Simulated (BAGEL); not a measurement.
# One shape, several levels: C3H3NO (oxazole)

We compute a comparison of 6 runs (HF/STO-3G, HF/3-21G, HF/cc-pVTZ, B3LYP/6-31G*, B3LYP/6-31+G*, CIS/def2-SVP) of C3H3NO (oxazole). 

The calculation is run with BAGEL 1.2.2.

## Step 1: The structure to begin with

C3H3NO has 8 atoms, charge 0, and is taken as a singlet. As SMILES, `c1cocn1`. The coordinates come from a PBE0-D4/def2-TZVP relaxation.

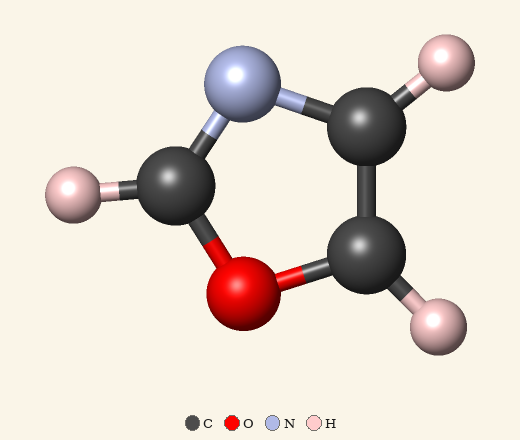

Viewed from a chosen angle; carbon dark grey, oxygen red, nitrogen light blue, hydrogen pink.

## Step 2: The energy at HF/STO-3G (run 1)

input.json

```json
{ "bagel" : [

{
  "title" : "molecule",
  "basis" : "sto-3g",
  "df_basis" : "qzvpp-jkfit",
  "geometry" : [
    { "atom" : "C", "xyz" : [ -0.11697405,  1.75668941,  0.74757565 ] },
    { "atom" : "C", "xyz" : [  1.89615119,  0.37095324,  0.02664514 ] },
    { "atom" : "O", "xyz" : [  1.02725512, -1.87271859, -0.86851813 ] },
    { "atom" : "C", "xyz" : [ -1.49704104, -1.70925728, -0.63343620 ] },
    { "atom" : "N", "xyz" : [ -2.29431649,  0.38342543,  0.30764741 ] },
    { "atom" : "H", "xyz" : [ -0.16308336,  3.62997491,  1.54617392 ] },
    { "atom" : "H", "xyz" : [  3.91003232,  0.65233346,  0.01379500 ] },
    { "atom" : "H", "xyz" : [ -2.58741301, -3.31949291, -1.24551849 ] }
  ]
},
{
  "title" : "hf",
  "df" : "false"
},
{
  "title" : "print",
  "file" : "orbitals.molden",
  "orbitals" : "true"
}

]}
```

Command:

```sh
$ BAGEL_NUM_THREADS=1 BAGEL input.json > input.out
```

Output:

```text
* using 1 threads per process

  ===============================================================
  ===============================================================

  *** Geometry ***

  { "atom" : "C", "xyz" : [     -0.116974,      1.756689,      0.747576 ] },
  { "atom" : "C", "xyz" : [      1.896151,      0.370953,      0.026645 ] },
  { "atom" : "O", "xyz" : [      1.027255,     -1.872719,     -0.868518 ] },
  { "atom" : "C", "xyz" : [     -1.497041,     -1.709257,     -0.633436 ] },
  { "atom" : "N", "xyz" : [     -2.294316,      0.383425,      0.307647 ] },
  { "atom" : "H", "xyz" : [     -0.163083,      3.629975,      1.546174 ] },
  { "atom" : "H", "xyz" : [      3.910032,      0.652333,      0.013795 ] },
  { "atom" : "H", "xyz" : [     -2.587413,     -3.319493,     -1.245518 ] },

  Number of auxiliary basis functions:      433

  Since a DF basis is specified, we compute 2- and 3-index integrals:
    o Being stored without compression. Storage requirement is 0.003 GB

  Number of basis functions:       28
  Number of electrons      :       36

    * METHOD: MOLECULE                             0.14

  *** RHF ***

  === Nuclear Repulsion ===
   164.2114625844

      * DIIS with orbital gradients will be used.

  === RHF iteration (sto-3g) ===
      0       -241.07548377          0.03443750           0.05
      1       -241.46755871          0.01062199           0.05
      2       -241.50283121          0.00431570           0.05
      3       -241.50884282          0.00111049           0.05
      4       -241.50934832          0.00046465           0.05
      5       -241.50943875          0.00011681           0.05
      6       -241.50944583          0.00003800           0.05
      7       -241.50944655          0.00001590           0.05
      8       -241.50944670          0.00000542           0.05
      9       -241.50944672          0.00000176           0.05
     10       -241.50944672          0.00000072           0.05
     11       -241.50944672          0.00000027           0.05
     12       -241.50944672          0.00000010           0.05
     13       -241.50944672          0.00000004           0.05
     14       -241.50944672          0.00000001           0.04
     15       -241.50944672          0.00000001           0.04
    * SCF iteration converged.

    * Permanent dipole moment:
           (   -0.604860,     0.113252,     0.087896) a.u.

    * METHOD: HF                                   0.85

    * METHOD: PRINT                                0.00

  ===============================================================
```

It took 1.1 s on 1 thread of Arm Neoverse V1, shared host; peak memory 0.26 GiB.

## Step 3: The energy at HF/3-21G (run 2)

input.json

```json
{ "bagel" : [

{
  "title" : "molecule",
  "basis" : "3-21g",
  "df_basis" : "qzvpp-jkfit",
  "angstrom" : "false",
  "geometry" : [
    { "atom" : "C", "xyz" : [    -0.11697405,     1.75668941,     0.74757565 ] },
    { "atom" : "C", "xyz" : [     1.89615119,     0.37095324,     0.02664514 ] },
    { "atom" : "O", "xyz" : [     1.02725512,    -1.87271859,    -0.86851813 ] },
    { "atom" : "C", "xyz" : [    -1.49704104,    -1.70925728,    -0.63343620 ] },
    { "atom" : "N", "xyz" : [    -2.29431649,     0.38342543,     0.30764741 ] },
    { "atom" : "H", "xyz" : [    -0.16308336,     3.62997491,     1.54617392 ] },
    { "atom" : "H", "xyz" : [     3.91003232,     0.65233346,     0.01379500 ] },
    { "atom" : "H", "xyz" : [    -2.58741301,    -3.31949291,    -1.24551849 ] }
  ]
},

{ "title" : "hf", "df" : "false" },

{ "title" : "print", "file" : "orbitals.molden", "orbitals" : "true" }

]}
```

Command:

```sh
$ BAGEL_NUM_THREADS=1 BAGEL input.json > input.out
```

Output:

```text
* using 1 threads per process

  ===============================================================
  ===============================================================

  *** Geometry ***

  { "atom" : "C", "xyz" : [     -0.116974,      1.756689,      0.747576 ] },
  { "atom" : "C", "xyz" : [      1.896151,      0.370953,      0.026645 ] },
  { "atom" : "O", "xyz" : [      1.027255,     -1.872719,     -0.868518 ] },
  { "atom" : "C", "xyz" : [     -1.497041,     -1.709257,     -0.633436 ] },
  { "atom" : "N", "xyz" : [     -2.294316,      0.383425,      0.307647 ] },
  { "atom" : "H", "xyz" : [     -0.163083,      3.629975,      1.546174 ] },
  { "atom" : "H", "xyz" : [      3.910032,      0.652333,      0.013795 ] },
  { "atom" : "H", "xyz" : [     -2.587413,     -3.319493,     -1.245518 ] },

  Number of auxiliary basis functions:      433

  Since a DF basis is specified, we compute 2- and 3-index integrals:
    o Being stored without compression. Storage requirement is 0.009 GB

  Number of basis functions:       51
  Number of electrons      :       36

    * METHOD: MOLECULE                             0.14

  *** RHF ***

  === Nuclear Repulsion ===
   164.2114625844

      * DIIS with orbital gradients will be used.

  === RHF iteration (3-21g) ===
      0       -228.78731987          0.07582491           0.06
      1       -240.74901612          0.09861943           0.06
      2       -242.87222475          0.03590036           0.06
      3       -243.17297877          0.01646412           0.06
      4       -243.24348407          0.00337315           0.06
      5       -243.24658662          0.00128328           0.06
      6       -243.24702557          0.00032148           0.06
      7       -243.24706740          0.00010262           0.06
      8       -243.24707230          0.00005119           0.05
      9       -243.24707339          0.00001594           0.05
     10       -243.24707353          0.00000623           0.05
     11       -243.24707354          0.00000255           0.05
     12       -243.24707355          0.00000160           0.05
     13       -243.24707355          0.00000060           0.05
     14       -243.24707355          0.00000019           0.05
     15       -243.24707355          0.00000007           0.05
     16       -243.24707355          0.00000003           0.05
     17       -243.24707355          0.00000001           0.05
    * SCF iteration converged.

    * Permanent dipole moment:
           (   -0.628610,    -0.013389,     0.035718) a.u.

    * METHOD: HF                                   1.06

    * METHOD: PRINT                                0.01

  ===============================================================
```

Run time: 1.3 s. Hardware: 1 thread of Arm Neoverse V1, shared host; peak memory 0.26 GiB.

Run 3 isn't shown in full; the table further down has it.

## Step 4: Energy and forces at B3LYP/6-31G(d) (density fitting with qzvpp-jkfit, spherical functions) (run 4)

calc.json

```json
{ "bagel": [

{
  "title": "molecule",
  "basis": "6-31gs.json",
  "df_basis": "qzvpp-jkfit",
  "angstrom": true,
  "geometry": [
    { "atom": "C", "xyz": [      -0.061900,       0.929600,       0.395600 ] },
    { "atom": "C", "xyz": [       1.003400,       0.196300,       0.014100 ] },
    { "atom": "O", "xyz": [       0.543600,      -0.991000,      -0.459600 ] },
    { "atom": "C", "xyz": [      -0.792200,      -0.904500,      -0.335200 ] },
    { "atom": "N", "xyz": [      -1.214100,       0.202900,       0.162800 ] },
    { "atom": "H", "xyz": [      -0.086300,       1.920900,       0.818200 ] },
    { "atom": "H", "xyz": [       2.069100,       0.345200,       0.007300 ] },
    { "atom": "H", "xyz": [      -1.369200,      -1.756600,      -0.659100 ] }
  ]
},

{
  "title": "force",
  "method": [
    { "title": "ks", "xc_func": "b3lyp", "charge": 0 }
  ]
}

]}
```

The basis set 6-31G* is read from a file made from the Basis Set Exchange's data (not shown).

Command:

```sh
$ BAGEL_NUM_THREADS=1 BAGEL calc.json > calc.out
```

Output:

```text
* using 1 threads per process

  ===============================================================
  ===============================================================

  *** Geometry ***

  { "atom" : "C", "xyz" : [     -0.116974,      1.756689,      0.747576 ] },
  { "atom" : "C", "xyz" : [      1.896151,      0.370953,      0.026645 ] },
  { "atom" : "O", "xyz" : [      1.027255,     -1.872719,     -0.868518 ] },
[... 4 lines of this table left out ...]
  { "atom" : "H", "xyz" : [     -2.587413,     -3.319493,     -1.245518 ] },

  Number of auxiliary basis functions:      433

  Since a DF basis is specified, we compute 2- and 3-index integrals:
    o Being stored without compression. Storage requirement is 0.020 GB

[... 9 lines left out ...]
    * Removing 16296 points whose weight is below 1.00e-10
[... 13 lines left out ...]
    * SCF iteration converged.
[... 1 line left out ...]
    * Permanent dipole moment:
[... 38 lines left out ...]
    * METHOD: FORCE                               10.51

  ===============================================================
```

Wall time 11 s (1 thread of Arm Neoverse V1, shared host); peak memory 0.89 GiB.

Run 5 isn't shown in full; the table further down has it.

## Step 5: The vertical excitations at CIS/def2-SVP (density fitting with svp-jkfit) (run 6)

cis.json

```json
{ "bagel": [

{
  "title": "molecule",
  "basis": "svp",
  "df_basis": "svp-jkfit",
  "angstrom": true,
  "geometry": [
    { "atom": "C", "xyz": [      -0.061900,       0.929600,       0.395600 ] },
    { "atom": "C", "xyz": [       1.003400,       0.196300,       0.014100 ] },
    { "atom": "O", "xyz": [       0.543600,      -0.991000,      -0.459600 ] },
    { "atom": "C", "xyz": [      -0.792200,      -0.904500,      -0.335200 ] },
    { "atom": "N", "xyz": [      -1.214100,       0.202900,       0.162800 ] },
    { "atom": "H", "xyz": [      -0.086300,       1.920900,       0.818200 ] },
    { "atom": "H", "xyz": [       2.069100,       0.345200,       0.007300 ] },
    { "atom": "H", "xyz": [      -1.369200,      -1.756600,      -0.659100 ] }
  ]
},

{
  "title": "hf",
  "charge": 0
},

{
  "title": "cis",
  "nstate": 5
}

]}
```

Command:

```sh
$ BAGEL_NUM_THREADS=1 BAGEL cis.json > cis.out
```

Output:

```text
* using 1 threads per process

  ===============================================================
  ===============================================================

  *** Geometry ***

  { "atom" : "C", "xyz" : [     -0.116974,      1.756689,      0.747576 ] },
  { "atom" : "C", "xyz" : [      1.896151,      0.370953,      0.026645 ] },
  { "atom" : "O", "xyz" : [      1.027255,     -1.872719,     -0.868518 ] },
[... 4 lines of this table left out ...]
  { "atom" : "H", "xyz" : [     -2.587413,     -3.319493,     -1.245518 ] },

  Number of auxiliary basis functions:      433

  Since a DF basis is specified, we compute 2- and 3-index integrals:
    o Being stored without compression. Storage requirement is 0.025 GB

  Number of basis functions:       85
  Number of electrons      :       36

    * METHOD: MOLECULE                             0.19

  *** RHF ***

  === Nuclear Repulsion ===
   164.2114625628

      * DIIS with orbital gradients will be used.

  === RHF iteration (svp) ===
      0       -244.30497408          0.01421328           0.05
      1       -244.41452592          0.00822396           0.05
      2       -244.44242735          0.00167362           0.05
[... 12 lines of this table left out ...]
     15       -244.44465523          0.00000001           0.05
    * SCF iteration converged.

    * Permanent dipole moment:
           (   -0.590340,     0.071265,     0.069135) a.u.

    * METHOD: HF                                   0.88

  === CIS iteration ===

        0     0     0.30490690     0.00536769      0.05
        0     1     0.35650747     0.00209378      0.00
        0     2     0.37965635     0.00561036      0.00
[... 85 lines of this table left out ...]
       14     4     0.36819861     0.00000089      0.00

    * CIS converged

    * Permanent dipole moment: Transition 0 -> 0
           (    0.755622,     0.266166,     0.063231) a.u.

    * Permanent dipole moment: Transition 0 -> 1
           (   -0.010418,     0.065804,    -0.154993) a.u.

    * Permanent dipole moment: Transition 0 -> 2
           (   -0.132985,     0.315548,     0.142804) a.u.

    * Permanent dipole moment: Transition 0 -> 3
           (    0.005499,    -0.034967,     0.082351) a.u.

    * Permanent dipole moment: Transition 0 -> 4
           (   -0.001205,     0.005667,    -0.010788) a.u.

    * METHOD: CIS                                  0.67

  ===============================================================
```

Wall time 1.9 s (1 thread of Arm Neoverse V1, shared host); peak memory 0.26 GiB.

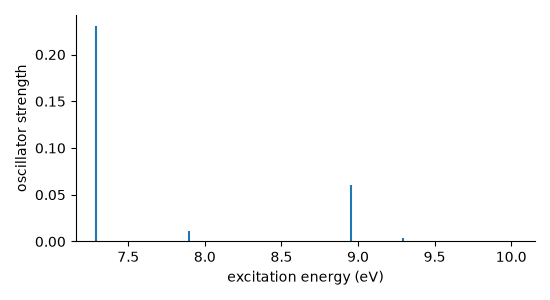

Vertical excitations as sticks.

The roots found:

```csv
excited state,energy (eV),strength
1,7.293,0.2308
2,7.898,0.0110
3,8.957,0.0604
4,9.295,0.0037
5,10.019,0.0001
```

## Step 6: The series

```csv
run,level,integral approximation,task,energy (Eh),dipole moment (D),HOMO energy (eV),LUMO energy (eV),wall time
1,HF/STO-3G,none,energy,-241.509447,1.58,-8.22,7.31,1.1 s
2,HF/3-21G,none,energy,-243.247074,1.60,-9.80,4.23,1.3 s
3,HF/cc-pVTZ (density fitting with qzvpp-jkfit),qzvpp-jkfit,energy,-244.720282,1.49,-9.47,3.88,3.3 s
4,"B3LYP/6-31G* (density fitting with qzvpp-jkfit, spherical functions)",qzvpp-jkfit,gradient,-246.064602,1.55,–,–,11 s
5,"B3LYP/6-31+G* (density fitting with qzvpp-jkfit, spherical functions)",qzvpp-jkfit,energy,-246.076205,1.62,-7.19,-0.44,9 s
6,CIS/def2-SVP (density fitting with svp-jkfit),svp-jkfit,excited,-244.444655,–,–,–,1.9 s
```

## Step 7: Outcome

| quantity | value |
| --- | --- |
| run 6: ground-state or mean-field energy | -244.44466 Eh |
| run 6: lowest excitation energy | 7.29 eV |

Over runs 1, 2, 3, 4, 5 the dipole moment (its size) runs from 1.49 D (HF/cc-pVTZ) to 1.62 D (B3LYP/6-31+G*). The two ends differ in method and basis. Over runs 1, 2, 3, 5 the HOMO–LUMO gap runs from 6.75 eV (B3LYP/6-31+G*) to 15.53 eV (HF/STO-3G). In run 1 the basis is minimal, so the values are rough. All runs together took 28 s, the longest 11 s.
